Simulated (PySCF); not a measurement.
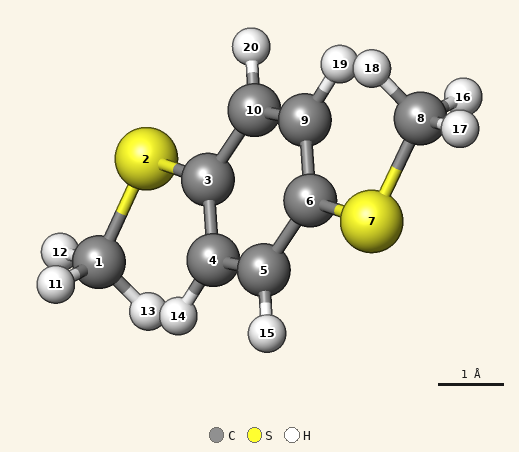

The input geometry (ball-and-stick view, seen at a tilt; atoms are numbered from 1 in the order of the input).

**Run report: C$_{8}$H$_{10}$S$_{2}$, NMR shielding calculation**

C$_{8}$H$_{10}$S$_{2}$, computed with GIAO wB97X-D/pcSseg-1 NMR shielding, non-relativistic, gas phase (PySCF 2.14.0).

The geometry comes from this level: PBE0-D3(BJ)/def2-SVP. Figures and captions count atoms from 1; the log counts them from 0 in places.

Input
```
{"job": {"kind": "nmr", "xc": "wB97X-D", "basis": "pcSseg-1", "pop": false}, "charge": 0, "multiplicity": 1}
C     -4.017788    -0.159597     0.339228
S     -2.975231     0.087675    -1.103757
C     -1.343721     0.030700    -0.438308
C     -1.036886    -0.152401     0.916091
C      0.285566    -0.182995     1.343912
C      1.343839    -0.031966     0.438512
S      2.975392    -0.087045     1.103871
C      4.018023     0.132591    -0.343539
C      1.037482     0.151795    -0.915929
C     -0.285051     0.181385    -1.343417
H     -3.895162     0.647157     1.077017
H     -5.050738    -0.139141    -0.034359
H     -3.835026    -1.135175     0.813676
H     -1.827749    -0.273881     1.657094
H      0.500318    -0.327645     2.406169
H      3.880617    -0.678505    -1.073909
H      5.051491     0.099146     0.027648
H      3.849466     1.106771    -0.826078
H      1.828373     0.274083    -1.656760
H     -0.499785     0.325018    -2.405811
```

The first line tells a small driver script what to run in PySCF; the rest is the geometry in Å.

Run on 8 threads of AMD EPYC (Zen 4), 64 GiB of memory available, shared host.

Log
```
coarse grid: 18136 points
cycle   1  E = -1106.9524202352  dE =  1.810e+00  |g| = 3.155e-01  |ddm| = 4.456e+00
cycle   2  E = -1106.9811182130  dE = -2.870e-02  |g| = 1.869e-01  |ddm| = 8.014e-01
cycle   3  E = -1106.9886447869  dE = -7.527e-03  |g| = 5.513e-02  |ddm| = 2.563e-01
cycle   4  E = -1106.9894096370  dE = -7.649e-04  |g| = 1.557e-02  |ddm| = 8.632e-02
cycle   5  E = -1106.9894754308  dE = -6.579e-05  |g| = 3.935e-03  |ddm| = 2.847e-02
cycle   6  E = -1106.9894798554  dE = -4.425e-06  |g| = 1.254e-03  |ddm| = 7.427e-03
final grid: 166880 points
cycle   7  E = -1107.0578790029  dE = -2.437e-04  |g| = 4.813e-03  |ddm| = 6.283e-02
cycle   8  E = -1107.0578832186  dE = -4.216e-06  |g| = 2.318e-03  |ddm| = 9.039e-03
cycle   9  E = -1107.0578841106  dE = -8.921e-07  |g| = 7.429e-04  |ddm| = 3.585e-03
cycle  10  E = -1107.0578842723  dE = -1.617e-07  |g| = 1.928e-04  |ddm| = 1.186e-03
cycle  11  E = -1107.0578842837  dE = -1.135e-08  |g| = 4.524e-05  |ddm| = 4.358e-04
cycle  12  E = -1107.0578842843  dE = -6.203e-10  |g| = 1.794e-05  |ddm| = 9.645e-05
```

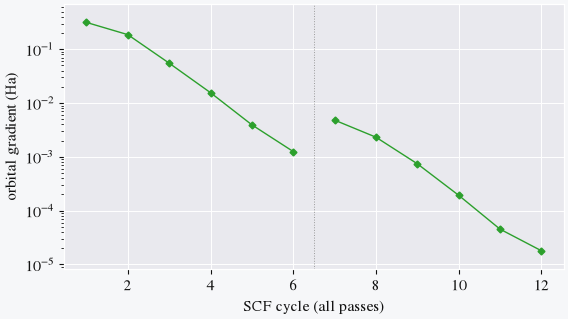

Convergence of the self-consistent field: orbital gradient against the SCF cycle. The dotted line marks the change from a coarse to the final integration grid. The first 6 cycles use a coarse grid, the final grid takes over at cycle 7, and the field converges after 12 cycles in all.

```
converged SCF energy = -1107.0578842843

GIAO shielding tensors (ppm)
atom      isotropic    diamagn.    paramagn.     s11        s22        s33       span
  0 C      167.976     250.346     -82.370    161.223    162.160    180.546     19.323
  1 S      504.523    1056.307    -551.785    345.675    415.241    752.652    406.977
  2 C       41.462     262.878    -221.417    -48.583     17.265    155.704    204.287
  3 C       57.556     254.168    -196.613    -49.623     46.865    175.426    225.049
  4 C       51.751     252.223    -200.472    -54.976     47.242    162.988    217.964
  5 C       41.446     262.872    -221.426    -48.555     17.158    155.734    204.289
  6 S      504.501    1056.306    -551.805    345.567    415.329    752.607    407.040
  7 C      167.967     250.355     -82.388    161.245    162.136    180.519     19.274
  8 C       57.578     254.173    -196.595    -49.643     46.969    175.409    225.053
  9 C       51.724     252.221    -200.497    -54.971     47.131    163.010    217.981
 10 H       29.122      30.322      -1.200     24.599     26.577     36.189     11.590
 11 H       29.275      26.015       3.260     23.869     26.464     37.491     13.622
 12 H       29.140      30.350      -1.210     24.630     26.618     36.173     11.543
 13 H       24.612      34.983     -10.371     19.369     23.638     30.828     11.460
 14 H       24.105      31.793      -7.687     19.280     23.474     29.563     10.283
 15 H       29.136      30.350      -1.213     24.623     26.613     36.173     11.550
 16 H       29.275      26.016       3.259     23.869     26.464     37.492     13.623
 17 H       29.127      30.329      -1.202     24.611     26.582     36.189     11.578
 18 H       24.609      34.989     -10.380     19.366     23.630     30.829     11.463
 19 H       24.108      31.792      -7.683     19.280     23.478     29.567     10.287
```

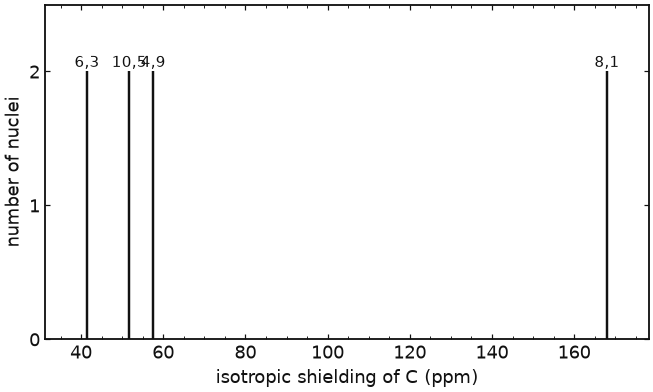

Isotropic shieldings of the carbon nuclei in this fixed geometry, labelled by atom number; shielding grows to the right, so chemical shift grows to the left. The least shielded is C6 (41.4 ppm), the most shielded C1 (168.0 ppm).

Summary

| quantity | value |
| --- | --- |
| outcome | converged |
| total energy | −1107.057884 hartree |
| HOMO | −7.34 eV |
| LUMO | 1.29 eV |
| dipole moment | 0.03 D |
| isotropic shielding, C | 41.4 to 168.0 ppm |
| isotropic shielding, S | 504.5 ppm |
| isotropic shielding, H | 24.1 to 29.3 ppm |
| wall time | 27 s (CPU time 1.7 min) |
| peak memory | 2.9 GiB |
